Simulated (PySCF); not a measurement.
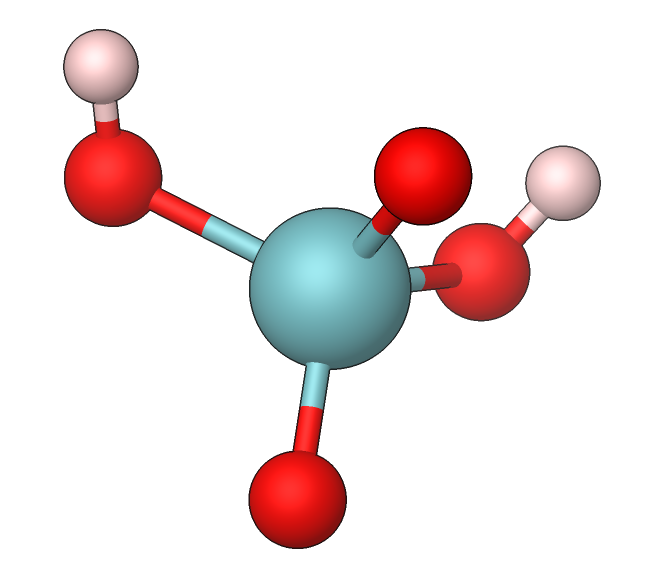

A ball-and-stick model of a molecule. Colours: niobium teal, oxygen red, hydrogen pink.

State: charge −1, singlet. The geometry was computed by an optimisation with PBE0-D3(BJ)/def2-SVP. No frequency run is at hand to confirm it as a minimum.

Count the atoms of each element.

H₂NbO₄⁻, 7 atoms: 2 hydrogen, 1 niobium and 4 oxygen.

What is its SMILES?

[O]=[Nb-](=[O])([OH])[OH]

The PBE0-D3(BJ)/def2-SVP geometry optimisation behind this (7 atoms in its input) needed 46 s (wall time) on one thread (processor not recorded).
